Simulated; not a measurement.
**Molecular dynamics of AlH4O2F (part 1 of 3)**

System: AlH4O2F.
Method: RKS PBE/cc-pVDZ.

It belongs to a series of runs on one base structure; here: dynamics from the highest image of the converged band.

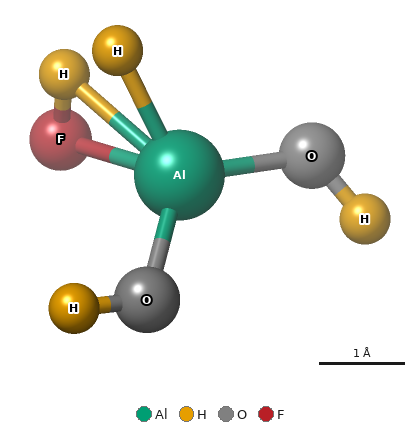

*The starting structure (ball-and-stick view, seen at a tilt). Sticks mark near contacts.*

Input
```yaml
crystal:
  periodic: [false, false, false]
  atoms:
    - { symbol: Al, position_ang: [0.0631, -0.062767, 0.083688] }
    - { symbol: H, position_ang: [-0.010972, -0.097473, 1.76973] }
    - { symbol: O, position_ang: [1.674697, -0.338716, -0.50447] }
    - { symbol: H, position_ang: [1.789175, -0.632757, -1.425237] }
    - { symbol: O, position_ang: [-1.32437, -0.463315, -0.888196] }
    - { symbol: H, position_ang: [-2.222656, -0.350251, -0.533551] }
    - { symbol: F, position_ang: [-0.026552, 1.85392, 0.742957] }
    - { symbol: H, position_ang: [-0.015222, 1.190957, 1.550678] }
basis:
  gaussian: { orbitals: cc-pVDZ }
hamiltonian:
  xc: pbe
md:
  timestep: 0.5
  n_steps: 200
  ensemble: nve
  temperature: 300.0
  initial_velocities: maxwell_boltzmann
  seed: 2144
```

Run on 1 thread of Arm Neoverse V1, 24 GiB of memory available, shared host.

Run as:
```bash
dft run input.yaml --threads 1 --pin off --max-ram 2048MiB --backend cpu --events-out ev --progress --plain --runs-dir out
```

Log
```
Engine: dft, aarch64-unknown-linux-gnu
Functional definition: PBE
  parameter kappa = 0.804
  parameter beta = 0.06672455060314922
  exchange = pbe_x(kappa = kappa, mu = beta*pi^2/3)
  correlation = pbe_c(beta = beta)
891 factors; their error is unknown
mean field evaluation 1: about -13453.1477 eV, gradient 8.3e1 eV
mean field evaluation 2: about -13386.0474 eV, gradient 1.9e2 eV
mean field evaluation 4: about -13464.7760 eV, gradient 1.7e1 eV
mean field evaluation 8: about -13465.2086 eV, gradient 4.5e-2 eV
mean field evaluation 16: about -13465.1551 eV, gradient 6.0e-5 eV
mean field -13465.15506795 eV, -494.8353217371 hartree, gradient 6.0e-5 eV, S^2 0.000000; 0 other end points of the search recorded, 0 dependent functions left out
the calculation of the forces begins
reference -13465.15511214 eV, -494.8353233613 hartree; 21, 21 occupied and 59, 59 virtual orbitals, 891 factors
md step     0: t =     0.00 fs  T =   300.0 K  F+E_penalty+E_count = -13465.15506795 eV  E_kin = 0.232668 eV  conserved = -13464.92239995 eV  (25 SCF iters)
these checks for a lower state are left out or cut short: starts, cluster_reference, orbital_swaps, neighbouring_geometries, increment
891 factors; their error is unknown
mean field -13465.14889102 eV, -494.8350947391 hartree, gradient 1.4e-5 eV, S^2 0.000000; 0 other end points of the search recorded, 0 dependent functions left out
the calculation of the forces begins
reference -13465.14893525 eV, -494.8350963646 hartree; 21, 21 occupied and 59, 59 virtual orbitals, 891 factors
md step     1: t =     0.50 fs  T =   292.3 K  F+E_penalty+E_count = -13465.14889102 eV  E_kin = 0.226663 eV  conserved = -13464.92222787 eV  (30 SCF iters)
[... from here on the SCF iterations and repeated set-up lines of each step are left out, up to the last step ...]
md step     2: t =     1.00 fs  T =   272.2 K  F+E_penalty+E_count = -13465.13299958 eV  E_kin = 0.211124 eV  conserved = -13464.92187542 eV  (30 SCF iters)
md step     3: t =     1.50 fs  T =   246.7 K  F+E_penalty+E_count = -13465.11279331 eV  E_kin = 0.191293 eV  conserved = -13464.92150056 eV  (29 SCF iters)
md step     4: t =     2.00 fs  T =   222.9 K  F+E_penalty+E_count = -13465.09410781 eV  E_kin = 0.172865 eV  conserved = -13464.92124239 eV  (29 SCF iters)
md step     5: t =     2.50 fs  T =   206.1 K  F+E_penalty+E_count = -13465.08100376 eV  E_kin = 0.159824 eV  conserved = -13464.92118018 eV  (29 SCF iters)
md step     6: t =     3.00 fs  T =   197.5 K  F+E_penalty+E_count = -13465.07448739 eV  E_kin = 0.153171 eV  conserved = -13464.92131683 eV  (29 SCF iters)
md step     7: t =     3.50 fs  T =   194.5 K  F+E_penalty+E_count = -13465.07244329 eV  E_kin = 0.150856 eV  conserved = -13464.92158715 eV  (29 SCF iters)
md step     8: t =     4.00 fs  T =   191.9 K  F+E_penalty+E_count = -13465.07067545 eV  E_kin = 0.148796 eV  conserved = -13464.92187903 eV  (29 SCF iters)
md step     9: t =     4.50 fs  T =   183.9 K  F+E_penalty+E_count = -13465.06471135 eV  E_kin = 0.142651 eV  conserved = -13464.92206023 eV  (29 SCF iters)
md step    10: t =     5.00 fs  T =   167.5 K  F+E_penalty+E_count = -13465.05189821 eV  E_kin = 0.129880 eV  conserved = -13464.92201828 eV  (29 SCF iters)
md step    11: t =     5.50 fs  T =   143.6 K  F+E_penalty+E_count = -13465.03310566 eV  E_kin = 0.111380 eV  conserved = -13464.92172588 eV  (29 SCF iters)
md step    12: t =     6.00 fs  T =   118.3 K  F+E_penalty+E_count = -13465.01302167 eV  E_kin = 0.091718 eV  conserved = -13464.92130389 eV  (30 SCF iters)
md step    13: t =     6.50 fs  T =    99.5 K  F+E_penalty+E_count = -13464.99819031 eV  E_kin = 0.077194 eV  conserved = -13464.92099623 eV  (30 SCF iters)
md step    14: t =     7.00 fs  T =    93.2 K  F+E_penalty+E_count = -13464.99330292 eV  E_kin = 0.072292 eV  conserved = -13464.92101048 eV  (31 SCF iters)
md step    15: t =     7.50 fs  T =    99.0 K  F+E_penalty+E_count = -13464.99812677 eV  E_kin = 0.076784 eV  conserved = -13464.92134287 eV  (31 SCF iters)
md step    16: t =     8.00 fs  T =   110.6 K  F+E_penalty+E_count = -13465.00756956 eV  E_kin = 0.085792 eV  conserved = -13464.92177724 eV  (30 SCF iters)
md step    17: t =     8.50 fs  T =   119.7 K  F+E_penalty+E_count = -13465.01489036 eV  E_kin = 0.092829 eV  conserved = -13464.92206089 eV  (26 SCF iters)
md step    18: t =     9.00 fs  T =   120.5 K  F+E_penalty+E_count = -13465.01554100 eV  E_kin = 0.093472 eV  conserved = -13464.92206938 eV  (30 SCF iters)
md step    19: t =     9.50 fs  T =   112.6 K  F+E_penalty+E_count = -13465.00917341 eV  E_kin = 0.087336 eV  conserved = -13464.92183704 eV  (30 SCF iters)
md step    20: t =    10.00 fs  T =   100.2 K  F+E_penalty+E_count = -13464.99922516 eV  E_kin = 0.077731 eV  conserved = -13464.92149418 eV  (30 SCF iters)
md step    21: t =    10.50 fs  T =    89.9 K  F+E_penalty+E_count = -13464.99094943 eV  E_kin = 0.069758 eV  conserved = -13464.92119094 eV  (30 SCF iters)
md step    22: t =    11.00 fs  T =    87.7 K  F+E_penalty+E_count = -13464.98904985 eV  E_kin = 0.068004 eV  conserved = -13464.92104564 eV  (30 SCF iters)
md step    23: t =    11.50 fs  T =    96.3 K  F+E_penalty+E_count = -13464.99578888 eV  E_kin = 0.074676 eV  conserved = -13464.92111281 eV  (30 SCF iters)
md step    24: t =    12.00 fs  T =   114.4 K  F+E_penalty+E_count = -13465.01010642 eV  E_kin = 0.088735 eV  conserved = -13464.92137112 eV  (30 SCF iters)
md step    25: t =    12.50 fs  T =   137.0 K  F+E_penalty+E_count = -13465.02795465 eV  E_kin = 0.106223 eV  conserved = -13464.92173205 eV  (30 SCF iters)
md step    26: t =    13.00 fs  T =   156.9 K  F+E_penalty+E_count = -13465.04372091 eV  E_kin = 0.121659 eV  conserved = -13464.92206238 eV  (30 SCF iters)
md step    27: t =    13.50 fs  T =   167.8 K  F+E_penalty+E_count = -13465.05235838 eV  E_kin = 0.130140 eV  conserved = -13464.92221808 eV  (30 SCF iters)
md step    28: t =    14.00 fs  T =   167.0 K  F+E_penalty+E_count = -13465.05163984 eV  E_kin = 0.129542 eV  conserved = -13464.92209747 eV  (30 SCF iters)
md step    29: t =    14.50 fs  T =   157.2 K  F+E_penalty+E_count = -13465.04365597 eV  E_kin = 0.121940 eV  conserved = -13464.92171608 eV  (30 SCF iters)
md step    30: t =    15.00 fs  T =   145.9 K  F+E_penalty+E_count = -13465.03443929 eV  E_kin = 0.113186 eV  conserved = -13464.92125301 eV  (30 SCF iters)
md step    31: t =    15.50 fs  T =   142.0 K  F+E_penalty+E_count = -13465.03113444 eV  E_kin = 0.110153 eV  conserved = -13464.92098186 eV  (30 SCF iters)
md step    32: t =    16.00 fs  T =   150.6 K  F+E_penalty+E_count = -13465.03787147 eV  E_kin = 0.116792 eV  conserved = -13464.92107963 eV  (30 SCF iters)
md step    33: t =    16.50 fs  T =   169.8 K  F+E_penalty+E_count = -13465.05314435 eV  E_kin = 0.131663 eV  conserved = -13464.92148148 eV  (30 SCF iters)
md step    34: t =    17.00 fs  T =   191.9 K  F+E_penalty+E_count = -13465.07076768 eV  E_kin = 0.148829 eV  conserved = -13464.92193908 eV  (30 SCF iters)
md step    35: t =    17.50 fs  T =   208.1 K  F+E_penalty+E_count = -13465.08358614 eV  E_kin = 0.161372 eV  conserved = -13464.92221371 eV  (26 SCF iters)
md step    36: t =    18.00 fs  T =   212.7 K  F+E_penalty+E_count = -13465.08714866 eV  E_kin = 0.164939 eV  conserved = -13464.92220943 eV  (29 SCF iters)
md step    37: t =    18.50 fs  T =   205.4 K  F+E_penalty+E_count = -13465.08130492 eV  E_kin = 0.159331 eV  conserved = -13464.92197361 eV  (30 SCF iters)
md step    38: t =    19.00 fs  T =   190.8 K  F+E_penalty+E_count = -13465.06957784 eV  E_kin = 0.147946 eV  conserved = -13464.92163145 eV  (30 SCF iters)
md step    39: t =    19.50 fs  T =   175.2 K  F+E_penalty+E_count = -13465.05723955 eV  E_kin = 0.135916 eV  conserved = -13464.92132404 eV  (30 SCF iters)
md step    40: t =    20.00 fs  T =   164.9 K  F+E_penalty+E_count = -13465.04907543 eV  E_kin = 0.127910 eV  conserved = -13464.92116522 eV  (30 SCF iters)
md step    41: t =    20.50 fs  T =   162.9 K  F+E_penalty+E_count = -13465.04756913 eV  E_kin = 0.126359 eV  conserved = -13464.92121002 eV  (29 SCF iters)
md step    42: t =    21.00 fs  T =   168.4 K  F+E_penalty+E_count = -13465.05202842 eV  E_kin = 0.130590 eV  conserved = -13464.92143830 eV  (29 SCF iters)
md step    43: t =    21.50 fs  T =   176.8 K  F+E_penalty+E_count = -13465.05891358 eV  E_kin = 0.137154 eV  conserved = -13464.92175985 eV  (29 SCF iters)
md step    44: t =    22.00 fs  T =   182.1 K  F+E_penalty+E_count = -13465.06328341 eV  E_kin = 0.141244 eV  conserved = -13464.92203903 eV  (29 SCF iters)
md step    45: t =    22.50 fs  T =   179.0 K  F+E_penalty+E_count = -13465.06094786 eV  E_kin = 0.138812 eV  conserved = -13464.92213599 eV  (29 SCF iters)
md step    46: t =    23.00 fs  T =   165.9 K  F+E_penalty+E_count = -13465.05063033 eV  E_kin = 0.128661 eV  conserved = -13464.92196959 eV  (29 SCF iters)
md step    47: t =    23.50 fs  T =   146.4 K  F+E_penalty+E_count = -13465.03513122 eV  E_kin = 0.113541 eV  conserved = -13464.92159037 eV  (29 SCF iters)
md step    48: t =    24.00 fs  T =   127.9 K  F+E_penalty+E_count = -13465.02043113 eV  E_kin = 0.099232 eV  conserved = -13464.92119927 eV  (29 SCF iters)
md step    49: t =    24.50 fs  T =   118.0 K  F+E_penalty+E_count = -13465.01257694 eV  E_kin = 0.091537 eV  conserved = -13464.92103950 eV  (29 SCF iters)
md step    50: t =    25.00 fs  T =   119.7 K  F+E_penalty+E_count = -13465.01404553 eV  E_kin = 0.092838 eV  conserved = -13464.92120751 eV  (29 SCF iters)
md step    51: t =    25.50 fs  T =   129.9 K  F+E_penalty+E_count = -13465.02231057 eV  E_kin = 0.100738 eV  conserved = -13464.92157271 eV  (29 SCF iters)
md step    52: t =    26.00 fs  T =   141.6 K  F+E_penalty+E_count = -13465.03175408 eV  E_kin = 0.109857 eV  conserved = -13464.92189701 eV  (29 SCF iters)
md step    53: t =    26.50 fs  T =   148.6 K  F+E_penalty+E_count = -13465.03723559 eV  E_kin = 0.115220 eV  conserved = -13464.92201590 eV  (26 SCF iters)
md step    54: t =    27.00 fs  T =   148.0 K  F+E_penalty+E_count = -13465.03667944 eV  E_kin = 0.114768 eV  conserved = -13464.92191098 eV  (29 SCF iters)
md step    55: t =    27.50 fs  T =   141.6 K  F+E_penalty+E_count = -13465.03149885 eV  E_kin = 0.109833 eV  conserved = -13464.92166606 eV  (29 SCF iters)
md step    56: t =    28.00 fs  T =   134.1 K  F+E_penalty+E_count = -13465.02537784 eV  E_kin = 0.103979 eV  conserved = -13464.92139908 eV  (29 SCF iters)
md step    57: t =    28.50 fs  T =   130.5 K  F+E_penalty+E_count = -13465.02242409 eV  E_kin = 0.101205 eV  conserved = -13464.92121872 eV  (29 SCF iters)
md step    58: t =    29.00 fs  T =   134.4 K  F+E_penalty+E_count = -13465.02542315 eV  E_kin = 0.104225 eV  conserved = -13464.92119842 eV  (29 SCF iters)
md step    59: t =    29.50 fs  T =   146.1 K  F+E_penalty+E_count = -13465.03466107 eV  E_kin = 0.113307 eV  conserved = -13464.92135456 eV  (29 SCF iters)
md step    60: t =    30.00 fs  T =   162.5 K  F+E_penalty+E_count = -13465.04766915 eV  E_kin = 0.126031 eV  conserved = -13464.92163787 eV  (29 SCF iters)
md step    61: t =    30.50 fs  T =   178.0 K  F+E_penalty+E_count = -13465.06002941 eV  E_kin = 0.138086 eV  conserved = -13464.92194316 eV  (29 SCF iters)
md step    62: t =    31.00 fs  T =   186.9 K  F+E_penalty+E_count = -13465.06705492 eV  E_kin = 0.144915 eV  conserved = -13464.92213980 eV  (29 SCF iters)
md step    63: t =    31.50 fs  T =   185.3 K  F+E_penalty+E_count = -13465.06585252 eV  E_kin = 0.143737 eV  conserved = -13464.92211512 eV  (29 SCF iters)
md step    64: t =    32.00 fs  T =   174.3 K  F+E_penalty+E_count = -13465.05703416 eV  E_kin = 0.135197 eV  conserved = -13464.92183699 eV  (30 SCF iters)
md step    65: t =    32.50 fs  T =   159.5 K  F+E_penalty+E_count = -13465.04509594 eV  E_kin = 0.123682 eV  conserved = -13464.92141444 eV  (30 SCF iters)
md step    66: t =    33.00 fs  T =   149.0 K  F+E_penalty+E_count = -13465.03662590 eV  E_kin = 0.115542 eV  conserved = -13464.92108342 eV  (29 SCF iters)
md step    67: t =    33.50 fs  T =   149.1 K  F+E_penalty+E_count = -13465.03668572 eV  E_kin = 0.115620 eV  conserved = -13464.92106533 eV  (29 SCF iters)
md step    68: t =    34.00 fs  T =   160.1 K  F+E_penalty+E_count = -13465.04551970 eV  E_kin = 0.124133 eV  conserved = -13464.92138707 eV  (29 SCF iters)
md step    69: t =    34.50 fs  T =   175.8 K  F+E_penalty+E_count = -13465.05817281 eV  E_kin = 0.136323 eV  conserved = -13464.92184975 eV  (29 SCF iters)
md step    70: t =    35.00 fs  T =   187.3 K  F+E_penalty+E_count = -13465.06745556 eV  E_kin = 0.145271 eV  conserved = -13464.92218456 eV  (29 SCF iters)
md step    71: t =    35.50 fs  T =   188.0 K  F+E_penalty+E_count = -13465.06802540 eV  E_kin = 0.145795 eV  conserved = -13464.92223065 eV  (26 SCF iters)
md step    72: t =    36.00 fs  T =   176.6 K  F+E_penalty+E_count = -13465.05893729 eV  E_kin = 0.136943 eV  conserved = -13464.92199478 eV  (29 SCF iters)
md step    73: t =    36.50 fs  T =   157.4 K  F+E_penalty+E_count = -13465.04365488 eV  E_kin = 0.122050 eV  conserved = -13464.92160499 eV  (30 SCF iters)
md step    74: t =    37.00 fs  T =   137.8 K  F+E_penalty+E_count = -13465.02812289 eV  E_kin = 0.106889 eV  conserved = -13464.92123363 eV  (30 SCF iters)
md step    75: t =    37.50 fs  T =   125.1 K  F+E_penalty+E_count = -13465.01807990 eV  E_kin = 0.097052 eV  conserved = -13464.92102834 eV  (30 SCF iters)
md step    76: t =    38.00 fs  T =   123.3 K  F+E_penalty+E_count = -13465.01672427 eV  E_kin = 0.095662 eV  conserved = -13464.92106196 eV  (30 SCF iters)
md step    77: t =    38.50 fs  T =   131.8 K  F+E_penalty+E_count = -13465.02354628 eV  E_kin = 0.102234 eV  conserved = -13464.92131230 eV  (30 SCF iters)
md step    78: t =    39.00 fs  T =   145.7 K  F+E_penalty+E_count = -13465.03465579 eV  E_kin = 0.112977 eV  conserved = -13464.92167913 eV  (30 SCF iters)
md step    79: t =    39.50 fs  T =   157.7 K  F+E_penalty+E_count = -13465.04436216 eV  E_kin = 0.122340 eV  conserved = -13464.92202223 eV  (29 SCF iters)
md step    80: t =    40.00 fs  T =   161.4 K  F+E_penalty+E_count = -13465.04740790 eV  E_kin = 0.125206 eV  conserved = -13464.92220166 eV  (29 SCF iters)
md step    81: t =    40.50 fs  T =   153.5 K  F+E_penalty+E_count = -13465.04118674 eV  E_kin = 0.119069 eV  conserved = -13464.92211816 eV  (29 SCF iters)
md step    82: t =    41.00 fs  T =   136.0 K  F+E_penalty+E_count = -13465.02723691 eV  E_kin = 0.105466 eV  conserved = -13464.92177082 eV  (29 SCF iters)
md step    83: t =    41.50 fs  T =   115.8 K  F+E_penalty+E_count = -13465.01113329 eV  E_kin = 0.089829 eV  conserved = -13464.92130413 eV  (29 SCF iters)
md step    84: t =    42.00 fs  T =   102.1 K  F+E_penalty+E_count = -13465.00015709 eV  E_kin = 0.079185 eV  conserved = -13464.92097184 eV  (29 SCF iters)
md step    85: t =    42.50 fs  T =   101.1 K  F+E_penalty+E_count = -13464.99942370 eV  E_kin = 0.078446 eV  conserved = -13464.92097797 eV  (30 SCF iters)
md step    86: t =    43.00 fs  T =   112.9 K  F+E_penalty+E_count = -13465.00884699 eV  E_kin = 0.087534 eV  conserved = -13464.92131331 eV  (30 SCF iters)
md step    87: t =    43.50 fs  T =   130.9 K  F+E_penalty+E_count = -13465.02328650 eV  E_kin = 0.101526 eV  conserved = -13464.92176005 eV  (30 SCF iters)
md step    88: t =    44.00 fs  T =   146.6 K  F+E_penalty+E_count = -13465.03579363 eV  E_kin = 0.113729 eV  conserved = -13464.92206501 eV  (30 SCF iters)
md step    89: t =    44.50 fs  T =   153.9 K  F+E_penalty+E_count = -13465.04147412 eV  E_kin = 0.119374 eV  conserved = -13464.92209970 eV  (26 SCF iters)
md step    90: t =    45.00 fs  T =   151.7 K  F+E_penalty+E_count = -13465.03955767 eV  E_kin = 0.117664 eV  conserved = -13464.92189357 eV  (29 SCF iters)
md step    91: t =    45.50 fs  T =   143.8 K  F+E_penalty+E_count = -13465.03306193 eV  E_kin = 0.111489 eV  conserved = -13464.92157253 eV  (28 SCF iters)
```

The PBE/cc-pVDZ dynamics run behind this (8 atoms in its input) took 6.8 min of wall time on one thread of Arm Neoverse V1. The machine was shared, and the program was a development build.
